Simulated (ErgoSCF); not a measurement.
# CHSe (SMILES [CH]=[Se]): levels of theory compared

Wanted: a comparison of 3 runs (UB3PW91(Ergo)/STO-3G, UBHandH/STO-3G, UB3P86/Turbomole-SV) of CHSe. 

The results are computed with ErgoSCF 3.8.

4 further runs of the same task are left out: 4 that didn't finish.

## Step 1: The structure to begin with

CHSe has 3 atoms, charge 0, and is taken as a doublet. SMILES: `[CH]=[Se]`. Geometry: a GFN2-xTB relaxation, a rough one for these elements and not checked as a minimum.

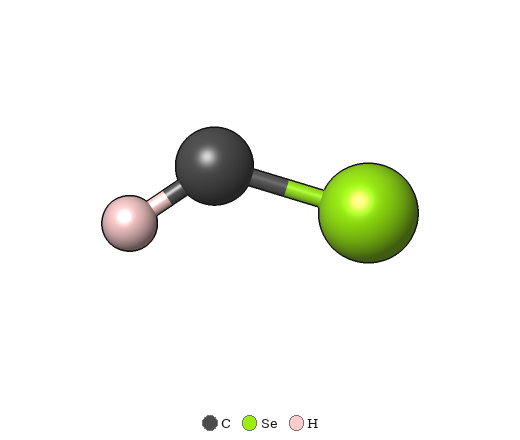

The structure, seen from a chosen angle (carbon dark grey, selenium green, hydrogen pink).

## Step 2: The energy at UB3PW91(Ergo)/STO-3G (run 1)

The input, ergo.in:

```
# single point, CHSe
set_nthreads("env")
basis = "STO-3G"
spin_polarization = 1
scf.convergence_threshold = 1e-06
scf.max_number_of_iterations = 80
tmpdir = "."
scf.output_mulliken_pop = 1
XC.type = "GC2"
charge = 0
molecule_inline Angstrom
C     -0.361730     0.176040    -0.175970
Se     1.050190     0.631980     0.644060
H     -0.688460    -0.808020    -0.468090
EOF
run "B3PW91"
```

On the command line:

```bash
$ ergo < ergo.in
```

The log of the run:

```text
[...]
INDF Weighted mixed functional:
[...]
INSC Energy   1 =      -2366.35972922915
[...]
INDE PURIFICATION CONVERGED after 31 iterations
[...]
INDE PURIFICATION CONVERGED after 31 iterations
[...]
INDE PURIFICATION CONVERGED after 29 iterations
[...]
INDE E(LUMO) - E(HOMO) <=          0.24667029206 =          6.71224062462 eV
[...]
INSC Energy  21 =      -2413.01182519740  ( diff     -0.000000000149612 )
[...]
RESC CONVERGED after  21 iterations.
RESC FINAL ENERGY:      -2413.01182519740
RESC FINAL <S2> =          0.78854180463
[...]
INSC SCF: dipole_moment_x [atomic units] =      -0.12830390
INSC SCF: dipole_moment_y [atomic units] =      -0.33344418
INSC SCF: dipole_moment_z [atomic units] =      -0.10853865
[...]
```

It took 10 s on 1 thread of Intel Xeon at 2.50GHz (Skylake/Cascade Lake), shared host; peak memory 0.27 GiB.

## Step 3: A single-point energy at UBHandH/STO-3G (run 2)

The input, mol.xyz:

```xyz
3
CHSe
C     -0.361730     0.176040    -0.175970
Se     1.050190     0.631980     0.644060
H     -0.688460    -0.808020    -0.468090
```

On the command line:

```bash
$ ergo -m mol.xyz -e 'set_nthreads(1)' -e 'tmpdir = "."' -e 'scf.max_number_of_iterations = 80' -e 'scf.output_mulliken_pop = 1' -e 'basis = "STO-3G"' -e 'use_6_d_functions = 1' -e 'scf.convergence_threshold = 1e-06' -e 'XC.radint = 1e-10' -e 'scf.use_diagonalization = 1' -e 'spin_polarization = 1' -e 'run "BHandH"'
```

The log of the run:

```text
[...]
INMA  use_6_d_functions := 1
[...]
INSC Energy   1 =      -2356.13539281481
[...]
INDE E_LUMO =          0.09233927686
[...]
INSC Energy  18 =      -2411.05727393966  ( diff     -0.000000000136424 )
[...]
RESC CONVERGED after  18 iterations.
RESC FINAL ENERGY:      -2411.05727393966
RESC FINAL <S2> =          0.80139168337
[...]
INSC SCF: dipole_moment_x [atomic units] =      -0.21588443
INSC SCF: dipole_moment_y [atomic units] =      -0.37221350
INSC SCF: dipole_moment_z [atomic units] =      -0.16062686
[...]
```

It took 8.4 s on 1 thread of Intel Xeon at 2.50GHz (Skylake/Cascade Lake), shared host; peak memory 0.27 GiB.

## Step 4: The energy at UB3P86/Turbomole-SV (run 3)

The input, job.ego:

```
set_nthreads(1)
molecule_inline
C  -0.68357063 0.33266739 -0.33253511
Se 1.98457148 1.19426912 1.21709701
H  -1.30100085 -1.52693650 -0.88456190
EOF
scf.convergence_threshold = 1e-06
spin_polarization = 1
scf.max_number_of_iterations = 150
tmpdir = "."
XC.type = "Turbo"
scf.output_mulliken_pop = 1
basis = "Turbomole-SV"
run "B3P86-G"
```

On the command line:

```bash
$ ergo job.ego
```

The log of the run:

```text
[...]
INDF Weighted mixed functional:
[...]
INSC Energy   1 =      -1661.32666152850
[...]
INDE PURIFICATION CONVERGED after 37 iterations
[...]
INDE PURIFICATION CONVERGED after 82 iterations
[...]
INDE PURIFICATION CONVERGED after 35 iterations
[...]
INDE E(LUMO) - E(HOMO) <=          0.21187897260 =          5.76552058847 eV
[...]
INSC Energy  24 =      -2440.74112654743  ( diff     -0.000000000101863 )
[...]
RESC CONVERGED after  24 iterations.
RESC FINAL ENERGY:      -2440.74112654743
RESC FINAL <S2> =          0.75968287000
[...]
INSC SCF: dipole_moment_x [atomic units] =       0.10382330
INSC SCF: dipole_moment_y [atomic units] =      -0.47161921
INSC SCF: dipole_moment_z [atomic units] =       0.00144553
[...]
```

Run time: 39 s. Hardware: 1 thread of Intel Xeon at 2.50GHz (Skylake/Cascade Lake), shared host; peak memory 0.27 GiB.

## Step 5: All runs side by side

```tsv
run	level	Cartesian functions	solver	energy (Eh)	dipole moment (D)	⟨S²⟩	wall time
1	UB3PW91(Ergo)/STO-3G	no	purification	-2413.011825	0.95	0.789	10 s
2	UBHandH/STO-3G	yes	diagonalisation	-2411.057274	1.17	0.801	8.4 s
3	UB3P86/Turbomole-SV	no	purification	-2440.741127	1.23	0.760	39 s
```

## Step 6: Results

| quantity | value |
| --- | --- |
| run 3: total energy | -2440.74113 Eh |
| run 3: dipole moment | 1.23 D |
| run 3: ⟨S²⟩ | 0.760 |

The dipole moment (its size) runs from 0.95 D (UB3PW91(Ergo)/STO-3G) to 1.23 D (UB3P86/Turbomole-SV). The two ends differ in method and basis. Totals of different functionals can't be ranked against each other. In runs 1, 2 the basis is minimal, so the values are rough. All runs together took 58 s, the longest 39 s.
